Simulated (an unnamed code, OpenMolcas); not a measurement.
## A ladder of methods for AlF3 (SMILES F[Al](F)F)

The species is AlF3 (4 atoms), meant as a singlet with charge 0. SMILES: `F[Al](F)F`. The coordinates come from a PBE0-D4/def2-TZVP relaxation.

```xyz
4

F     0.8594   -0.7226    1.1802
Al    0.0000    0.0000    0.0000
F    -1.4407   -0.6125   -0.4501
F     0.5813    1.3351   -0.7300
```

Quantity: the electronic atomisation energy, in eV. The values are calculated. Electronic energies at fixed atoms, without zero-point motion or spin-orbit coupling.

| level | kind | program | value (eV) | CPU time (all runs) |
| --- | --- | --- | --- | --- |
| SVWN5/6-311+G** | LDA | OpenMolcas | 20.08 | – |
| BLYP/6-311+G** | GGA | OpenMolcas | 17.42 | – |
| r2SCAN/6-311+G** | meta-GGA | unnamed code | 17.69 | 12 s |
| BHLYP/6-311+G** | global hybrid | unnamed code | 16.43 | 5.5 s |
| HSE06/6-311+G** | range-separated hybrid | unnamed code | 17.08 | 7.7 s |
| PBE-QIDH/6-311+G** | double hybrid | unnamed code | 17.17 | 6.9 s |
| RPA@PBE/6-311+G** | RPA | unnamed code | 15.34 | 8.7 s |
| MP2/6-311+G** | perturbation theory | unnamed code | 17.91 | 1.9 s |
| CCSD/6-311+G** | coupled cluster or CI | unnamed code | 16.60 | 11 s |

The values span 15.34 to 20.08 eV. Times are those of the runs behind each value, whatever else they computed, on shared processors of several kinds: orders of magnitude only.

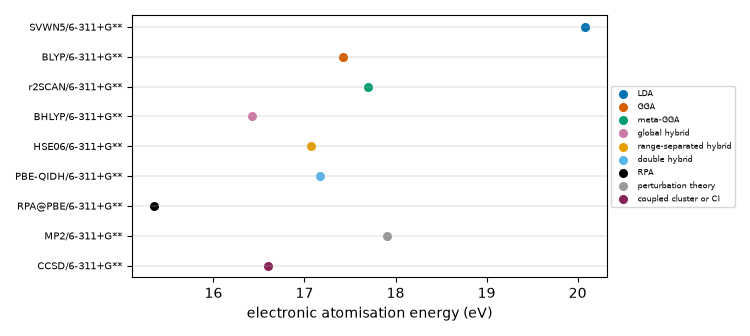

The values of the table, level by level.

Hardware for the timed runs behind this: one thread of Arm Neoverse V2 or Intel Xeon 6975P-C (Granite Rapids). The hosts were shared with other jobs. The unnamed code was a development build.
